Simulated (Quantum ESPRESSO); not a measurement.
## Magnetic state of CrO2 from several starts

Wanted: the moments of CrO2 and the energy of each order that was tried.

Main program and level: Quantum ESPRESSO 7.5; LDA with U = 3.5 eV on Cr d (ortho-atomic projectors); plane waves with GBRV 1.5 LDA potentials, no spin-orbit coupling.

### Step 1. Set-up

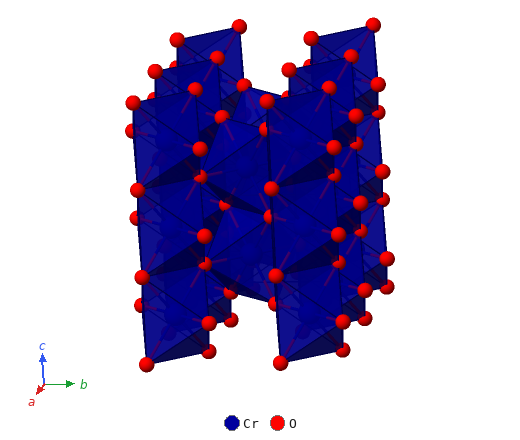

The cell as given, slightly off an axis (chromium blue, oxygen red). 2×1×2 cells are drawn. Some periodic images of atoms are drawn too.

The cell comes from the Crystallography Open Database.

### Step 2. Start 1: ferro ++

The signs are those of the starting moments on the seeded atoms, the atoms that are given a moment.

Contents of pw.in:

```
&CONTROL
  calculation = 'scf'
  prefix = 'pwscf'
  outdir = './tmp'
  pseudo_dir = './pseudo'
  disk_io = 'nowf'
/
&SYSTEM
  ibrav = 0
  celldm(1) = 8
  nat = 6
  ntyp = 2
  ecutwfc = 40
  ecutrho = 280
  nbnd = 39
  occupations = 'smearing'
  smearing = 'fd'
  degauss = 0.00367493
  nspin = 2
  starting_magnetization(1) = 0.2143
  starting_magnetization(2) = 0
/
&ELECTRONS
  conv_thr = 1.2d-08
  electron_maxstep = 150
  mixing_beta = 0.3
/
ATOMIC_SPECIES
Cr     51.9961 cr_lda_v1.5.uspp.F.UPF
O      15.9990 o_lda_v1.2.uspp.F.UPF
CELL_PARAMETERS alat
   1.0443098996213    0.0000000000000    0.0000000000000
   0.0000000000000    1.0443098996213    0.0000000000000
   0.0000000000000    0.0000000000000    0.6890413881917
ATOMIC_POSITIONS crystal
Cr      0.0000000000    0.0000000000    0.0000000000
Cr      0.5000000000    0.5000000000    0.5000000000
O       0.3010000000    0.3010000000    0.0000000000
O       0.1990000000    0.8010000000    0.5000000000
O       0.6990000000    0.6990000000    0.0000000000
O       0.8010000000    0.1990000000    0.5000000000
K_POINTS automatic
6 6 6 0 0 0
HUBBARD {ortho-atomic}
U Cr-3d 3.5000
```

On the command line:

```sh
OMP_NUM_THREADS=1 mpirun -n 4 pw.x -nk 4 -in pw.in > pw.out
```

Log:

```text
Program PWSCF v.7.5 starts

     Message from routine setup:
     using ibrav=0 with symmetry is DISCOURAGED, use correct ibrav instead

     K-points division:     npool     =       4
     Subspace diagonalization in iterative solution of the eigenvalue problem:

     G-vector sticks info
     --------------------
     sticks:   dense  smooth     PW     G-vecs:    dense   smooth      PW
     Sum        1565     885    285                30497    13155    2353

     Using Slab Decomposition

     bravais-lattice index     =            0
     lattice parameter (alat)  =       8.0000  a.u.
     unit-cell volume          =     384.7460 (a.u.)^3
     number of atoms/cell      =            6
     number of atomic types    =            2
     number of electrons       =        52.00
     number of Kohn-Sham states=           39
     kinetic-energy cutoff     =      40.0000  Ry
     charge density cutoff     =     280.0000  Ry
     scf convergence threshold =      1.2E-08
     mixing beta               =       0.3000
     number of iterations used =            8  plain     mixing
     Exchange-correlation= SLA  PZ   NOGX NOGC
                           (   1   1   0   0   0   0   0)
     Hubbard projectors: ortho-atomic
     Hubbard parameters of DFT+U (Dudarev formulation) in eV:
     U(Cr-3d) =  3.5000

     Internal variables: lda_plus_u =T, lda_plus_u_kind = 0

     Internal variables: orbital_resolved =F, hub_pot_fix =F, apply_U = F

     celldm(1)=   8.000000  celldm(2)=   0.000000  celldm(3)=   0.000000
     celldm(4)=   0.000000  celldm(5)=   0.000000  celldm(6)=   0.000000

     crystal axes: (cart. coord. in units of alat)
               a(1) = (   1.044310   0.000000   0.000000 )
               a(2) = (   0.000000   1.044310   0.000000 )
               a(3) = (   0.000000   0.000000   0.689041 )

     reciprocal axes: (cart. coord. in units 2 pi/alat)
               b(1) = (  0.957570  0.000000  0.000000 )
               b(2) = (  0.000000  0.957570  0.000000 )
               b(3) = (  0.000000  0.000000  1.451292 )

     PseudoPot. # 1 for Cr read from file:
     cr_lda_v1.5.uspp.F.UPF
     Pseudo is Ultrasoft + core correction, Zval = 14.0
     Generated by new atomic code, or converted to UPF format
     Using radial grid of  857 points,  6 beta functions with:
                l(1) =   0
                l(2) =   0
                l(3) =   1
                l(4) =   1
                l(5) =   2
                l(6) =   2
     Q(r) pseudized with  8 coefficients,  rinner =    0.950   0.950   0.950
                                                       0.950   0.950

     PseudoPot. # 2 for O  read from file:
     o_lda_v1.2.uspp.F.UPF
     Pseudo is Ultrasoft + core correction, Zval =  6.0
     Generated by new atomic code, or converted to UPF format
     Using radial grid of  737 points,  5 beta functions with:
                l(1) =   0
                l(2) =   0
                l(3) =   1
                l(4) =   1
                l(5) =   2
     Q(r) pseudized with  8 coefficients,  rinner =    0.900   0.900   0.900
                                                       0.900   0.900

     atomic species   valence    mass     pseudopotential
     Cr               14.00    51.99610     Cr( 1.00)
     O                 6.00    15.99900     O ( 1.00)

     Starting magnetic structure
     atomic species   magnetization
     Cr              0.214
     O               0.000

     16 Sym. Ops., with inversion, found ( 8 have fractional translation)

   Cartesian axes

     site n.     atom                  positions (alat units)
         1        Cr     tau(   1) = (   0.0000000   0.0000000   0.0000000  )
         2        Cr     tau(   2) = (   0.5221549   0.5221549   0.3445207  )
         3        O      tau(   3) = (   0.3143373   0.3143373   0.0000000  )
         4        O      tau(   4) = (   0.2078177   0.8364922   0.3445207  )
         5        O      tau(   5) = (   0.7299726   0.7299726   0.0000000  )
         6        O      tau(   6) = (   0.8364922   0.2078177   0.3445207  )

     number of k points=    40  Fermi-Dirac smearing, width (Ry)=  0.0037
                       cart. coord. in units 2pi/alat
        k(    1) = (   0.0000000   0.0000000   0.0000000), wk =   0.0046296
        k(    2) = (   0.0000000   0.0000000   0.2418819), wk =   0.0092593
        k(    3) = (   0.0000000   0.0000000   0.4837639), wk =   0.0092593
        k(    4) = (   0.0000000   0.0000000  -0.7256458), wk =   0.0046296
        k(    5) = (   0.0000000   0.1595950   0.0000000), wk =   0.0185185
        [... 35 further k-points ...]

     Dense  grid:    30497 G-vectors     FFT dimensions: (  48,  48,  30)

     Smooth grid:    13155 G-vectors     FFT dimensions: (  36,  36,  24)

     Check: negative core charge=   -0.000008
     Generating pointlists ...
     new r_m :   0.1834 (alat units)  1.4670 (a.u.) for type    1
     new r_m :   0.1834 (alat units)  1.4670 (a.u.) for type    2

     Initial potential from superposition of free atoms

     starting charge      50.0000, renormalised to      52.0000

     negative rho (up, down):  1.643E-03 1.057E-03

     STARTING HUBBARD OCCUPATIONS:

     =================== HUBBARD OCCUPATIONS ===================
     ------------------------ ATOM    1 ------------------------
     Tr[ns(  1)] (up, down, total) =   3.40000  0.00000  3.40000
     Atomic magnetic moment for atom   1 =   3.40000
     [... lines left out ...]
     ------------------------ ATOM    2 ------------------------
     Tr[ns(  2)] (up, down, total) =   3.40000  0.00000  3.40000
     Atomic magnetic moment for atom   2 =   3.40000
     [... lines left out ...]
     Number of occupied Hubbard levels =    6.8000

     Atomic wfc used for Hubbard projectors are orthogonalized

     Starting wfcs are   36 randomized atomic wfcs +    3 random wfcs

     Self-consistent Calculation

     iteration #  1     ecut=    40.00 Ry     beta= 0.30
     Davidson diagonalization with overlap
     ethr =  1.00E-02,  avg # of iterations =  6.0

     =================== HUBBARD OCCUPATIONS ===================
     ------------------------ ATOM    1 ------------------------
     Tr[ns(  1)] (up, down, total) =   2.54298  0.40437  2.94734
     Atomic magnetic moment for atom   1 =   2.13861
     [... lines left out ...]
     ------------------------ ATOM    2 ------------------------
     Tr[ns(  2)] (up, down, total) =   2.54298  0.40437  2.94734
     Atomic magnetic moment for atom   2 =   2.13861
     [... lines left out ...]
     Number of occupied Hubbard levels =    5.8947

     negative rho (up, down):  1.384E-03 1.955E-03

     total energy              =    -479.18121421 Ry
     estimated scf accuracy    <       3.44965749 Ry

     total magnetization       =     4.00 Bohr mag/cell
     absolute magnetization    =     4.56 Bohr mag/cell

     iteration #  2     ecut=    40.00 Ry     beta= 0.30
     Davidson diagonalization with overlap
     ethr =  6.63E-03,  avg # of iterations =  1.7

     negative rho (up, down):  7.831E-04 2.252E-03

     total energy              =    -479.81715399 Ry
     estimated scf accuracy    <       0.82376107 Ry

     total magnetization       =     4.12 Bohr mag/cell
     absolute magnetization    =     5.81 Bohr mag/cell

     iteration #  3     ecut=    40.00 Ry     beta= 0.30
     Davidson diagonalization with overlap
     ethr =  1.58E-03,  avg # of iterations =  1.0

     negative rho (up, down):  0.000E+00 3.160E-03

     total energy              =    -479.93008290 Ry
     estimated scf accuracy    <       0.13333168 Ry

     total magnetization       =     4.00 Bohr mag/cell
     absolute magnetization    =     5.27 Bohr mag/cell

     [... further iterations left out ...]

     iteration #  9     ecut=    40.00 Ry     beta= 0.30
     Davidson diagonalization with overlap
     ethr =  3.53E-08,  avg # of iterations =  1.4

     negative rho (up, down):  0.000E+00 4.518E-03

     total energy              =    -479.97638500 Ry
     estimated scf accuracy    <       0.00000453 Ry

     total magnetization       =     4.00 Bohr mag/cell
     absolute magnetization    =     5.71 Bohr mag/cell

     iteration # 10     ecut=    40.00 Ry     beta= 0.30
     Davidson diagonalization with overlap
     ethr =  8.71E-09,  avg # of iterations =  1.8

     negative rho (up, down):  0.000E+00 4.524E-03

     total energy              =    -479.97638612 Ry
     estimated scf accuracy    <       0.00000053 Ry

     total magnetization       =     4.00 Bohr mag/cell
     absolute magnetization    =     5.72 Bohr mag/cell

     iteration # 11     ecut=    40.00 Ry     beta= 0.30
     Davidson diagonalization with overlap
     ethr =  1.03E-09,  avg # of iterations =  1.9

     negative rho (up, down):  0.000E+00 4.525E-03

     total energy              =    -479.97638623 Ry
     estimated scf accuracy    <       0.00000004 Ry

     total magnetization       =     4.00 Bohr mag/cell
     absolute magnetization    =     5.72 Bohr mag/cell

     iteration # 12     ecut=    40.00 Ry     beta= 0.30
     Davidson diagonalization with overlap
     ethr =  6.90E-11,  avg # of iterations =  2.0

     negative rho (up, down):  0.000E+00 4.525E-03

     Magnetic moment per site  (integrated on atomic sphere of radius R)
     atom   1 (R=0.183)  charge= 10.5221  magn=  1.9555
     atom   2 (R=0.183)  charge= 10.5221  magn=  1.9555
     atom   3 (R=0.183)  charge=  5.2020  magn= -0.1928
     atom   4 (R=0.183)  charge=  5.2020  magn= -0.1928
     atom   5 (R=0.183)  charge=  5.2020  magn= -0.1928
     atom   6 (R=0.183)  charge=  5.2020  magn= -0.1928

     End of self-consistent calculation

     =================== HUBBARD OCCUPATIONS ===================
     ------------------------ ATOM    1 ------------------------
     Tr[ns(  1)] (up, down, total) =   3.26304  0.80807  4.07111
     Atomic magnetic moment for atom   1 =   2.45497
     [... lines left out ...]
     ------------------------ ATOM    2 ------------------------
     Tr[ns(  2)] (up, down, total) =   3.26304  0.80807  4.07111
     Atomic magnetic moment for atom   2 =   2.45497
     [... lines left out ...]
     Number of occupied Hubbard levels =    8.1422

     [... lines left out ...]
     the Fermi energy is    10.0319 ev

!    total energy              =    -479.97638626 Ry
     estimated scf accuracy    <          9.0E-09 Ry
     smearing contrib. (-TS)   =      -0.00058650 Ry
     internal energy E=F+TS    =    -479.97579976 Ry

     The total energy is F=E-TS. E is the sum of the following terms:
     one-electron contribution =    -203.04055081 Ry
     hartree contribution      =     127.22816649 Ry
     xc contribution           =     -72.90862388 Ry
     ewald contribution        =    -331.63635336 Ry
     Hubbard energy            =       0.38156180 Ry

     total magnetization       =     4.00 Bohr mag/cell
     absolute magnetization    =     5.72 Bohr mag/cell

     convergence has been achieved in  12 iterations

=------------------------------------------------------------------------------=
   JOB DONE.
=------------------------------------------------------------------------------=
```

The job ended after 22 s (4 MPI ranks of Intel Xeon Platinum 8488C (Sapphire Rapids), shared host; peak memory 0.49 GiB; 87 s of CPU time).

Spin moment in the atom's sphere by atom:

| atom | spin moment in the atom's sphere (μB) |
| --- | --- |
| Cr1 | 1.96 |
| Cr2 | 1.96 |
| O3 | -0.19 |
| O4 | -0.19 |
| O5 | -0.19 |
| O6 | -0.19 |

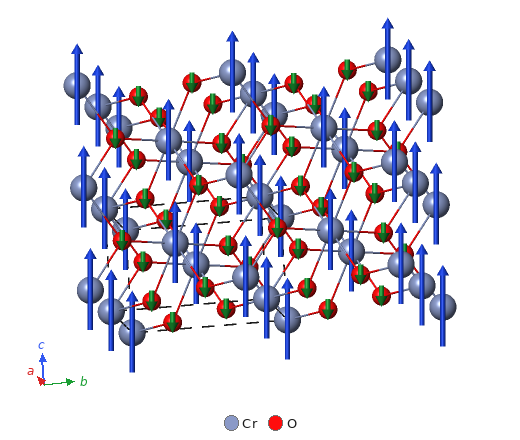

Spin moment in the atom's sphere as arrows, the longest 1.96 μB. Up and down stand for the sign. Arrows give size and sign along the axis of quantisation, drawn up and down the page. Each arrow also spans its atom, so small moments look longer than they are. The two directions have two colours. 2×2×2 cells are drawn. Some periodic images of atoms are drawn too.

Numbers from this step:

```
smearing term TS       : 0.007980 eV
magnetization          : 4 μB
absolute magnetization : 5.72 μB
final state            : ferromagnetic
```

(Continued in part 2 of 2.)

[Logs and program files are shortened in this print: banners, set-up blocks, solver, clock and traceback lines can be left out without a mark of their own.]

[Logs are printed without paths, hosts, clocks, repeated set-up lines and the standing remarks that a program may print on its own settings, such as how far it seeks lower states.]

[Hosts, paths, dates, database ids (printed as entryN), source tags and the programs' standing remarks are cut or masked in the printed files.]

[Where a cell is said to come from a database of computed structures, the database is the Materials Project.]
